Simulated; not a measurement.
# Structure of PtC

PtC (space group P4/mmm, No. 123); a = 2.948 Å and c = 2.760 Å. Cell and atoms were relaxed with PBEsol.

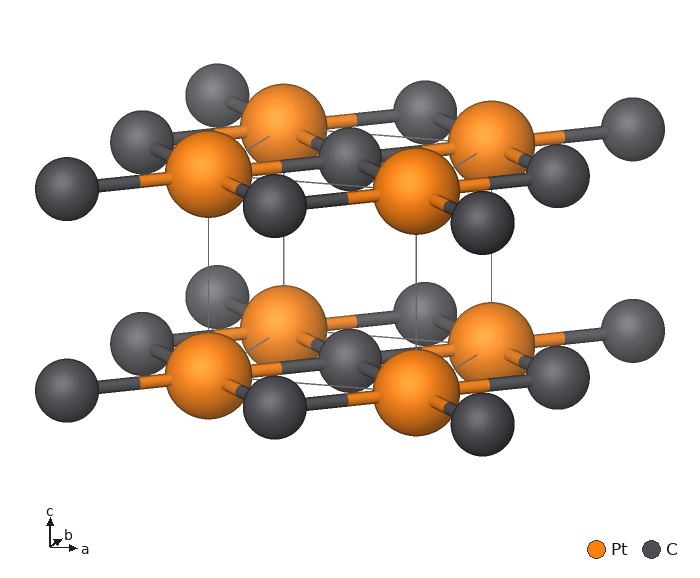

Atoms beyond the cell are drawn where they complete the neighbours of those inside.

Around each Pt lie four C, in a flat square, 2.08 Å away. Each C is bound to four Pt. The bonds drawn link the atoms into layers; none run from one layer to the next.

With 1 formula unit in a cell of 24.0 Å³ the density is 14.33 g/cm³. The structure was constructed for the calculation and doesn't come from an experiment.

Run time: 28 s on 4 threads of Arm Neoverse V2, shared host (cell relaxation, PBEsol, PtC, 4 atoms, k-mesh 14×10×10, cutoff 420 eV).
